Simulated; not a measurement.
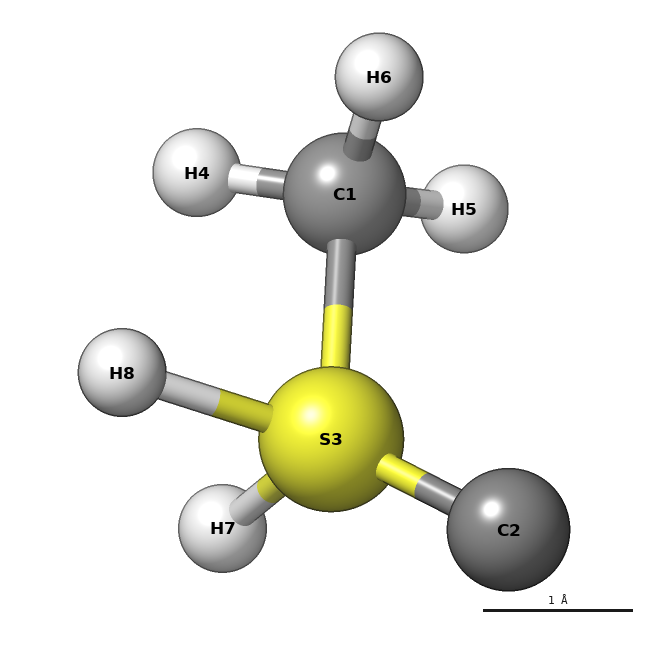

The view is orthographic, and the bar gives the scale. The species has charge −1 and is a spin singlet. The geometry was computed by an optimisation with PBE-D4/def2-SVPD. No frequency run is at hand to confirm it as a minimum.

Write Cartesian coordinates in Å in the frame of the picture: x to the right, y up, z towards the viewer, origin at the mean of the atomic positions.

```xyz
8
C2H5S
C    0.16   0.82  -0.43
C    1.26  -1.45   1.35
S    0.07  -0.84   0.53
H   -0.84   0.96  -0.90
H    0.96   0.72  -1.18
H    0.39   1.61   0.31
H   -0.67  -1.44  -0.72
H   -1.34  -0.39   1.04
```

Cost: the run behind this (8 atoms in its input) took 19 s on 2 threads of Arm Neoverse V1. The host was shared, and the program was a development build.
